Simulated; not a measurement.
**Single-point calculation, with input and output: W**

System: W (slab, 5 atoms in the cell).
Method: DFT, PBE, all-electron PAW with datasets made for the crystal, scalar-relativistic.

It belongs to a series of runs on one base structure; here: crystal datasets.

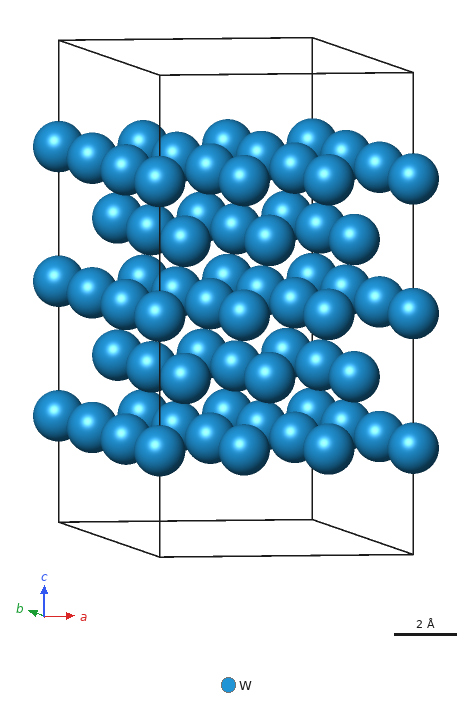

The input geometry (spheres-only view of the 3 × 3 repeat of the cell, with the vacuum cut short, seen slightly off an axis).

## Input file
```yaml
crystal:
  lattice:
    - [2.7570193923, 0.0, 0.0]
    - [-0.9190064641, 2.5993428109, 0.0]
    - [0.0, 0.0, 25.0044]
  atoms:
    - { symbol: W, position: [0.0, 0.0, 0.3228505461] }
    - { symbol: W, position: [0.5, 0.5, 0.4097034108] }
    - { symbol: W, position: [0.0, 0.0, 0.5] }
    - { symbol: W, position: [0.5, 0.5, 0.5902965887] }
    - { symbol: W, position: [0.0, 0.0, 0.6771494544] }
kpoints:
  mp_grid: { grid: [13, 13, 1] }
scf:
  occupations: { method: fermi_dirac, width: 0.1 }
hamiltonian:
  xc: pbe
  pseudopotentials: { kind: all_electron, datasets: crystal }
output:
  forces: true
  stress: true
  eigenvalues: true
efield:
  axis: 3
  amplitude: 0
  dipole_correction: true
```

Hardware: 2 threads of Intel Xeon (Sapphire Rapids), 64 GiB of memory available, shared host.

Run as:
```bash
dft run input.yaml --threads 2 --pin off --max-ram 4096MiB --backend cpu --events-out ev --progress --plain --runs-dir out
```

## What the program printed
```
hamiltonian.pseudopotentials.datasets: crystal makes datasets for this crystal and solves the spheres of its atoms anew in each pass: cutoff 280.0 eV, the density's 1400.0 eV; recipe d4fdf4ad30a4.33, for an error of 0.50 meV an atom under PBE, 2.5 meV for the cell; an energy difference from a run of another recipe may be off by several times the error for the cell, under r2SCAN by more, where some 0.1 meV an atom stays at smaller errors; W in spheres of 1.344 Å, 6 of its electrons in bands, 22 on its site; only band paths and densities of states list, in semicore columns, the levels of the semicore shells that are solved separately: 4f of W, 5s of W, 5p of W
band count auto-derived: 31 (N_el = 30.0; filled up to band 15; 20 by the electrons, moments and atoms)
Engine: dft, x86_64-unknown-linux-gnu
Pseudopotentials: kind: all_electron
Pseudopotential: W, paw, valence charge 28, recommended cutoff 280 eV (normal), crystal/all_electron/pbe/scalar/gaussian/W, Koelling and Harmon's equation, gaussian nucleus
Functional definition: PBE
  parameter kappa = 0.804
  parameter beta = 0.06672455060314922
  exchange = pbe_x(kappa = kappa, mu = beta*pi^2/3)
  correlation = pbe_c(beta = beta)
Error: memory limit exceeded: the `scf loop` phase needs 4.22 GiB against the run's memory maximum of 4.00 GiB; largest carriers: site augmentations 3.74 GiB, unmodelled-tail allowance 0.30 GiB, density mixer 0.04 GiB, wavefunctions 0.04 GiB, ion tables 0.04 GiB; this run sums exchange and correlation above basis.xc_grid: 1 (its plan line states the level, which a resume's fixed deck keeps): xc box scratch, where this phase holds it, is freed by typing basis.xc_grid: 1 where that is served, the dense box, on which forces and the stress change with where the atoms sit on the grid; above 1 it holds sets of fields, each of the dense FFT grid's size, one where xc_sum_sets_ram_shed is told, and more where that grid is small for the threads, which a lower --threads can ease, or where more sets divide its points along the first axis more evenly among the threads; basis.xc_grid: 2 can take less where it holds more than four sets; beside a kernel that the sum folds it holds no such fields, which stand under nonlocal-correlation fold; on files that bring a core charge a lower level frees more under converged xc re-evaluation or converged xc re-evaluation excess, where this phase holds it, and far more under ion tables or, behind the SCF, source scf tables, which hold that charge on the exchange–correlation grid, the cube of the level in points for each point of the dense grid (where the key is left out runs that use forces, runs that use the stress, dielectric runs by a finite field, finite-displacement phonons, runs of phonons.displacement_patterns under a GGA or a meta-GGA, phonons by method: dfpt, dielectric runs by the response, runs on support functions, runs on PAW files under a meta-GGA or a hybrid on one, runs at kind: all_electron or under a hybrid on a GGA, runs under a text's formulas of a gradient, and runs on PAW files that evaluate rPW86 or Becke's exchange or LYP's correlation can take a finer level, which can go by the root key accuracy; a number is taken as typed; a frozen pass over a finer state takes that state's level too); a lower level also moves a phonon response's frequencies, a U that a linear-response series measures and a field's Born charges, by the response (dielectric, § Limitations, in the input reference) or by a finite field; with basis.ecutrho_ratio left out a phonons.method: dfpt run under a GGA can take a denser grid at level 1, and more memory; under checkpoint.post_process_only, output.atomic_orbital_hamiltonian's pass stands at its saved state's level: that level is lowered only in the run that saves the state, and a lower --threads takes less chiefly on a dense grid that is small for the threads; these 31 bands are the automatic count; the count by the electrons, moments and atoms is 20; an scf.n_extra_bands on which a cell solves 20 bands in all can need less memory (or more, where it leaves more of the atoms' orbitals to be made) and can leave out the levels over it with their charge, which can shift the free energy and, with no warning, what is differenced from one; wavefunction blocks cannot be spilled: a run that solves its atoms' spheres anew in each pass reads every wavefunction block at once
with nothing else changed it takes a maximum of at least 4.23 GiB, with nothing to spare, and 4.65 GiB leaves up to a tenth: --max-ram 4.65GiB where that set the maximum, else more of the term that did, and with no share typed, where 4.65 GiB is over 0.88 of the host's memory or its container's limit, a share of 0.88 or more that holds the maximum too (--max-ram-frac F), where one does; The budget is ten elevenths of this run's memory maximum, which was set by `override`, `--max-ram`. Only more of that lifts it, as far as the next of its terms, where there is one: `probe`, the memory found free on the host or within its container's limit (plus what this process already holds); `hard-limit-fraction`, `--max-ram-frac`'s share of the host's memory or its container's limit, at most the whole. Or run on fewer --threads (every phase holds memory for each worker), or reduce the deck (k-points, bands, cutoff, basis.xc_grid; a resume cannot: its deck is fixed); --dry-run prints the memory plan (there is none under scf.eigensolver.kind: dense, nor of a phonons: deck that is refused for the q-mesh of its integrals; under relax.cell it leaves out what runs after the relaxation; the manual's page Python interface lists what else it leaves out, under The engine at run.memory_plan())
```

## What the run reported

| quantity | value |
| --- | --- |
| outcome | refused by the program |

## What went wrong

The program refused the input: “memory limit exceeded: the `scf loop` phase needs 4.22 GiB against the run's memory maximum of 4.00 GiB; largest carriers: site augmentations 3.74 GiB, unmodelled-tail allowance 0.30 GiB, density mixer 0.04 GiB, wavefunctions 0.04 GiB, ion tables 0.04 GiB …”

Timing: the run behind this (5 atoms in its input) lasted 0.45 s of wall time on 2 threads of Intel Xeon Platinum 8488C (Sapphire Rapids). The machine was shared, so the time is rough. The program was a development build.
